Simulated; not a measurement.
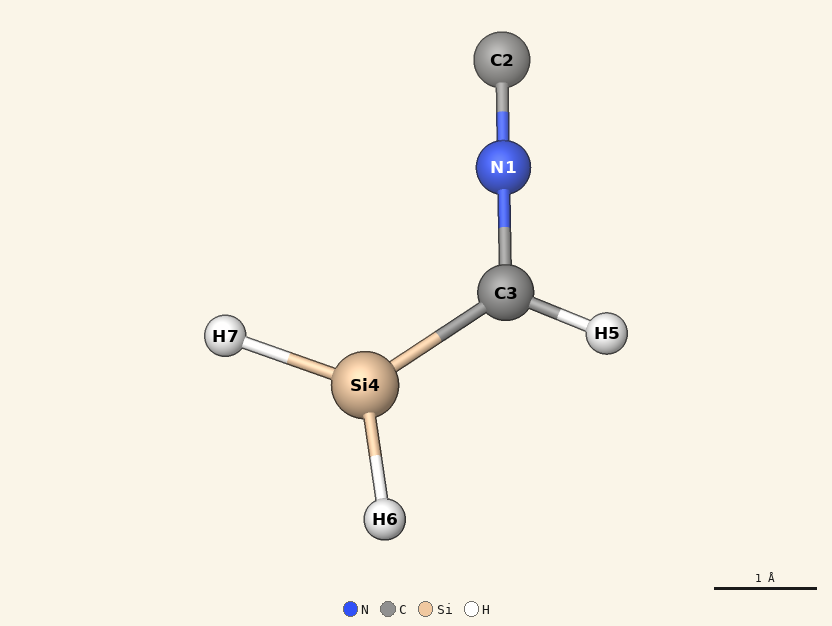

Numbered structure. The geometry was computed by an optimisation with PBE0-D4/def2-TZVP. No frequency run is at hand to confirm it as a minimum.

Estimate the angles C2–N1–C3, N1–C3–Si4, N1–C3–H5, Si4–C3–H5, C3–Si4–H6, C3–Si4–H7, H6–Si4–H7.

```csv
angle,degrees
C2–N1–C3,179.8
N1–C3–Si4,125.3
N1–C3–H5,114.8
Si4–C3–H5,119.8
C3–Si4–H6,118.7
C3–Si4–H7,122.7
H6–Si4–H7,118.6
```

Run time: the PBE0-D4/def2-TZVP run behind this (7 atoms in its input) needed 23 s of wall time on 2 threads of Arm Neoverse V1. The host was shared, so the time is rough. The program was a development build.
